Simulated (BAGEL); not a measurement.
**C2H4ClSi− (SMILES C=C[SiH-]Cl): a chain of runs**

We compute a single-point energy (RI-MP2/x2c-SV(P)all), then the energy (RI-MP2/x2c-SVPall), then the energy, then a single-point energy (RI-MP2/x2c-TZVPall), then the energy of C2H4ClSi−. 

Program for the calculation: BAGEL 1.2.2.

1 further run of the same task is left out (set aside as unsound or not needed).

## (1) The molecule

The species is C2H4ClSi− (8 atoms), meant as a singlet with charge -1. SMILES: `C=C[SiH-]Cl`. The C1–H6 distance was set to 1.414 Å, away from the relaxed value.

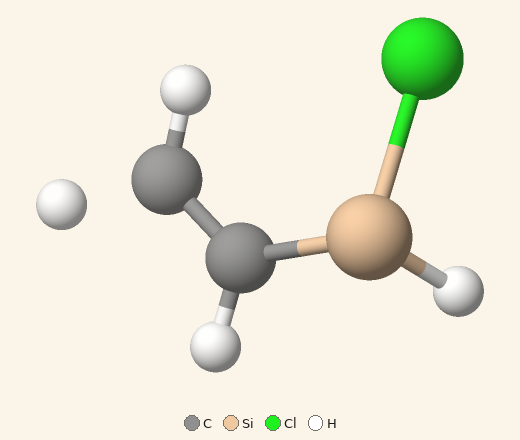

The structure, seen from a chosen angle (carbon grey, silicon light orange, chlorine green, hydrogen white).

## (2) The energy at RI-MP2/x2c-SV(P)all (DKH2, density fitting with tzvpp-jkfit, property bond stretch) (run 1)

Contents of input.json:

```json
{ "bagel": [

{
  "title": "molecule",
  "basis": "x2c-sv_p_all.json",
  "df_basis": "tzvpp-jkfit",
  "angstrom": true,
  "dkh": true,
  "geometry": [
    { "atom": "C", "xyz": [      -0.041076,       0.978338,      -0.320529 ] },
    { "atom": "C", "xyz": [       0.165104,      -0.039942,       0.511221 ] },
    { "atom": "Si", "xyz": [       0.722464,      -1.770742,       0.079231 ] },
    { "atom": "Cl", "xyz": [      -0.094056,      -2.068242,      -1.989269 ] },
    { "atom": "H", "xyz": [      -0.091066,       0.819068,      -1.387579 ] },
    { "atom": "H", "xyz": [      -0.239800,       2.314010,       0.100540 ] },
    { "atom": "H", "xyz": [       0.234284,       0.192578,       1.578271 ] },
    { "atom": "H", "xyz": [      -0.334806,      -2.582902,       0.747861 ] }
  ]
},

{ "title": "hf", "charge": -1 },

{ "title": "mp2", "charge": -1, "ncore": 12 }

]}
```

The basis set x2c-SV(P)all is read from a file made from the Basis Set Exchange's data (not shown).

Run with:

```sh
$ BAGEL_NUM_THREADS=1 BAGEL input.json > input.out
```

Log:

```text
* using 1 threads per process

  ===============================================================
  ===============================================================

  *** Geometry ***

  { "atom" : "C", "xyz" : [     -0.077622,      1.848791,     -0.605712 ] },
  { "atom" : "C", "xyz" : [      0.312001,     -0.075479,      0.966068 ] },
  { "atom" : "Si", "xyz" : [      1.365259,     -3.346217,      0.149725 ] },
[... 4 lines of this table left out ...]
  { "atom" : "H", "xyz" : [     -0.632692,     -4.880977,      1.413252 ] },

  Number of auxiliary basis functions:      478

  Since a DF basis is specified, we compute 2- and 3-index integrals:
    o Being stored without compression. Storage requirement is 0.020 GB

  Number of basis functions:       72
  Number of electrons      :       47

    * METHOD: MOLECULE                             0.37

  *** RHF ***

  === Nuclear Repulsion ===
   179.7818883964

      * DIIS with orbital gradients will be used.

  === RHF iteration (x2c-sv_p_all.json) ===
      0       -827.99940877          0.01720601           0.15
      1       -828.12828368          0.00963691           0.14
      2       -828.16918331          0.00158191           0.14
[... 12 lines of this table left out ...]
     15       -828.17212095          0.00000001           0.14
    * SCF iteration converged.

    * Permanent dipole moment:
           (    0.432196,    -0.676358,     0.033997) a.u.

    * METHOD: HF                                   2.78

  *** RHF ***

  === Nuclear Repulsion ===
   179.7818883964

      * DIIS with orbital gradients will be used.

  === RHF iteration (x2c-sv_p_all.json) ===
      0       -828.17212095          0.00000000           0.10
    * SCF iteration converged.

    * Permanent dipole moment:
           (    0.432196,    -0.676358,     0.033997) a.u.

  === DF-MP2 calculation ===

    * freezing 12 orbitals
    * 3-index integral transformation done
    * assembly done

      MP2 correlation energy:   -0.4702836436      0.04

      MP2 total energy:       -828.6424045947

    * METHOD: MP2                                  0.41

  ===============================================================
```

It took 4.2 s on 1 thread of Intel Xeon at 2.50GHz (Skylake/Cascade Lake), shared host; peak memory 0.1 GiB.

## (3) The energy at RI-MP2/x2c-SVPall (DKH2, density fitting with tzvpp-jkfit, property bond stretch) (run 2)

Contents of input.json:

```json
{ "bagel" : [

{
  "title" : "molecule",
  "basis" : "x2c-svpall.json",
  "df_basis" : "tzvpp-jkfit",
  "angstrom" : true,
  "dkh" : true,
  "geometry" : [
    { "atom" : "C", "xyz" : [      -0.086940,       1.286600,      -0.223350 ] },
    { "atom" : "C", "xyz" : [       0.119240,       0.268320,       0.608400 ] },
    { "atom" : "Si", "xyz" : [       0.676600,      -1.462480,       0.176410 ] },
    { "atom" : "Cl", "xyz" : [      -0.139920,      -1.759980,      -1.892090 ] },
    { "atom" : "H", "xyz" : [      -0.136930,       1.127330,      -1.290400 ] },
    { "atom" : "H", "xyz" : [      -0.239800,       2.314010,       0.100540 ] },
    { "atom" : "H", "xyz" : [       0.188420,       0.500840,       1.675450 ] },
    { "atom" : "H", "xyz" : [      -0.380670,      -2.274640,       0.845040 ] }
  ]
},

{
  "title" : "hf",
  "charge" : -1
},

{
  "title" : "mp2",
  "charge" : -1,
  "ncore" : 12
}

]}
```

The basis set x2c-SVPall is read from a file made from the Basis Set Exchange's data (not shown).

Run with:

```sh
$ BAGEL_NUM_THREADS=1 BAGEL input.json > input.out
```

Log:

```text
* using 1 threads per process

  ===============================================================
  ===============================================================

  *** Geometry ***

  { "atom" : "C", "xyz" : [     -0.164293,      2.431322,     -0.422070 ] },
  { "atom" : "C", "xyz" : [      0.225331,      0.507051,      1.149709 ] },
  { "atom" : "Si", "xyz" : [      1.278589,     -2.763687,      0.333367 ] },
  { "atom" : "Cl", "xyz" : [     -0.264410,     -3.325880,     -3.575532 ] },
  { "atom" : "H", "xyz" : [     -0.258760,      2.130345,     -2.438503 ] },
  { "atom" : "H", "xyz" : [     -0.453156,      4.372845,      0.189993 ] },
  { "atom" : "H", "xyz" : [      0.356062,      0.946450,      3.166142 ] },
  { "atom" : "H", "xyz" : [     -0.719362,     -4.298447,      1.596894 ] },

  Number of auxiliary basis functions:      478

  Since a DF basis is specified, we compute 2- and 3-index integrals:
    o Being stored without compression. Storage requirement is 0.027 GB

  Number of basis functions:       84
  Number of electrons      :       47

    * METHOD: MOLECULE                             0.60

  *** RHF ***

  === Nuclear Repulsion ===
   180.9629710053

      * DIIS with orbital gradients will be used.

  === RHF iteration (x2c-svpall.json) ===
      0       -828.03031823          0.01683695           0.17
      1       -828.17282342          0.00992608           0.16
      2       -828.21900174          0.00152464           0.11
      3       -828.22230290          0.00032105           0.11
      4       -828.22252183          0.00014078           0.11
      5       -828.22256838          0.00005805           0.12
      6       -828.22257255          0.00001942           0.12
      7       -828.22257301          0.00000808           0.13
      8       -828.22257310          0.00000348           0.11
      9       -828.22257312          0.00000083           0.13
     10       -828.22257312          0.00000029           0.16
     11       -828.22257312          0.00000011           0.16
     12       -828.22257312          0.00000005           0.15
     13       -828.22257312          0.00000002           0.17
     14       -828.22257312          0.00000001           0.16
    * SCF iteration converged.

    * Permanent dipole moment:
           (    0.484945,    -0.969438,    -0.000345) a.u.

    * METHOD: HF                                   2.65

  *** RHF ***

  === Nuclear Repulsion ===
   180.9629710053

      * DIIS with orbital gradients will be used.

  === RHF iteration (x2c-svpall.json) ===
      0       -828.22257312          0.00000000           0.15
    * SCF iteration converged.

    * Permanent dipole moment:
           (    0.484946,    -0.969438,    -0.000344) a.u.

  === DF-MP2 calculation ===

    * freezing 12 orbitals
    * 3-index integral transformation done
    * assembly done

      MP2 correlation energy:   -0.4954059841      0.07

      MP2 total energy:       -828.7179791046

    * METHOD: MP2                                  0.63

  ===============================================================
```

Run time: 4.5 s. Hardware: 1 thread of Intel Xeon at 2.50GHz (Skylake/Cascade Lake), shared host; peak memory 0.12 GiB.

Runs 3 to 4 aren't shown in full; the table further down has their settings and results.

## (4) The energy at RI-MP2/x2c-TZVPall (DKH2, density fitting with tzvpp-jkfit, property bond stretch) (run 5)

Contents of input.json:

```json
{ "bagel" : [

{
  "title" : "molecule",
  "basis" : "x2c-tzvpall.json",
  "df_basis" : "tzvpp-jkfit",
  "angstrom" : true,
  "dkh" : true,
  "geometry" : [
    { "atom" : "C", "xyz" : [      -0.041076,       0.978338,      -0.320529 ] },
    { "atom" : "C", "xyz" : [       0.165104,      -0.039942,       0.511221 ] },
    { "atom" : "Si", "xyz" : [       0.722464,      -1.770742,       0.079231 ] },
    { "atom" : "Cl", "xyz" : [      -0.094056,      -2.068242,      -1.989269 ] },
    { "atom" : "H", "xyz" : [      -0.091066,       0.819068,      -1.387579 ] },
    { "atom" : "H", "xyz" : [      -0.239800,       2.314010,       0.100540 ] },
    { "atom" : "H", "xyz" : [       0.234284,       0.192578,       1.578271 ] },
    { "atom" : "H", "xyz" : [      -0.334806,      -2.582902,       0.747861 ] }
  ]
},

{ "title" : "hf", "charge" : -1 },

{ "title" : "mp2", "charge" : -1, "ncore" : 12 }

]}
```

The basis set x2c-TZVPall is read from a file made from the Basis Set Exchange's data (not shown).

Run with:

```sh
$ BAGEL_NUM_THREADS=1 BAGEL input.json > input.out
```

Log:

```text
* using 1 threads per process

  ===============================================================
  ===============================================================

  *** Geometry ***

  { "atom" : "C", "xyz" : [     -0.077622,      1.848791,     -0.605712 ] },
  { "atom" : "C", "xyz" : [      0.312001,     -0.075479,      0.966068 ] },
  { "atom" : "Si", "xyz" : [      1.365259,     -3.346217,      0.149725 ] },
  { "atom" : "Cl", "xyz" : [     -0.177740,     -3.908411,     -3.759174 ] },
  { "atom" : "H", "xyz" : [     -0.172090,      1.547814,     -2.622144 ] },
  { "atom" : "H", "xyz" : [     -0.453156,      4.372845,      0.189993 ] },
  { "atom" : "H", "xyz" : [      0.442733,      0.363920,      2.982500 ] },
  { "atom" : "H", "xyz" : [     -0.632692,     -4.880977,      1.413252 ] },

  Number of auxiliary basis functions:      478

  Since a DF basis is specified, we compute 2- and 3-index integrals:
    o Being stored without compression. Storage requirement is 0.098 GB

  Number of basis functions:      160
  Number of electrons      :       47

    * METHOD: MOLECULE                             1.17

  *** RHF ***

  === Nuclear Repulsion ===
   179.7818883964

      * DIIS with orbital gradients will be used.

  === RHF iteration (x2c-tzvpall.json) ===
      0       -828.31595722          0.01567769           0.33
      1       -828.47546533          0.00967249           0.32
      2       -828.54790567          0.00139341           0.34
      3       -828.55179428          0.00032162           0.36
      4       -828.55206692          0.00013044           0.32
      5       -828.55213007          0.00004571           0.26
      6       -828.55213603          0.00001501           0.23
      7       -828.55213663          0.00000627           0.39
      8       -828.55213673          0.00000290           0.40
      9       -828.55213674          0.00000085           0.39
     10       -828.55213674          0.00000030           0.36
     11       -828.55213674          0.00000013           0.38
     12       -828.55213674          0.00000005           0.30
     13       -828.55213674          0.00000002           0.35
     14       -828.55213674          0.00000001           0.37
    * SCF iteration converged.

    * Permanent dipole moment:
           (    0.449132,    -0.693285,    -0.018760) a.u.

    * METHOD: HF                                   6.47

  *** RHF ***

  === Nuclear Repulsion ===
   179.7818883964

      * DIIS with orbital gradients will be used.

  === RHF iteration (x2c-tzvpall.json) ===
      0       -828.55213674          0.00000000           0.32
    * SCF iteration converged.

    * Permanent dipole moment:
           (    0.449132,    -0.693285,    -0.018760) a.u.

  === DF-MP2 calculation ===

    * freezing 12 orbitals
    * 3-index integral transformation done
    * assembly done

      MP2 correlation energy:   -0.6313850153      0.27

      MP2 total energy:       -829.1835217598

    * METHOD: MP2                                  1.62

  ===============================================================
```

Run time: 9.9 s. Hardware: 1 thread of Intel Xeon at 2.50GHz (Skylake/Cascade Lake), shared host; peak memory 0.23 GiB.

## (5) Overview of the runs

| run | level | partner | energy (Eh) | correlation energy (mEh) | wall time |
| --- | --- | --- | --- | --- | --- |
| 1 | RI-MP2/x2c-SV(P)all (DKH2, density fitting with tzvpp-jkfit, property bond stretch) | bond moved | -828.642405 | -470.3 | 4.2 s |
| 2 | RI-MP2/x2c-SVPall (DKH2, density fitting with tzvpp-jkfit, property bond stretch) | base | -828.717979 | -495.4 | 4.5 s |
| 3 | RI-MP2/x2c-SVPall (DKH2, density fitting with tzvpp-jkfit, property bond stretch) | bond moved | -828.682322 | -499.8 | 4.8 s |
| 4 | RI-MP2/x2c-TZVPall (DKH2, density fitting with tzvpp-jkfit, property bond stretch) | base | -829.220407 | -626.9 | 10 s |
| 5 | RI-MP2/x2c-TZVPall (DKH2, density fitting with tzvpp-jkfit, property bond stretch) | bond moved | -829.183522 | -631.4 | 9.9 s |

## (6) Outcome

```
                                                                             quantity          value
                                              run 5, RI-MP2/x2c-TZVPall: total energy  -829.18352 Eh
              run 5, RI-MP2/x2c-TZVPall: correlation energy (12 core orbitals frozen)     -631.4 mEh
 energy change with the C1–H6 bond stretched from 1.088 to 1.414 Å, RI-MP2/x2c-SVPall       0.970 eV
energy change with the C1–H6 bond stretched from 1.088 to 1.414 Å, RI-MP2/x2c-TZVPall       1.004 eV
```

At RI-MP2/x2c-SVPall: with the C1–H6 bond stretched from 1.088 to 1.414 Å the energy rises by 0.97 eV (93.6 kJ/mol). The first shape isn't relaxed at this level, so the change isn't measured from a minimum. At RI-MP2/x2c-TZVPall: with the C1–H6 bond stretched from 1.088 to 1.414 Å the energy rises by 1.00 eV (23 kcal/mol). All runs together took 34 s, the longest 10 s.
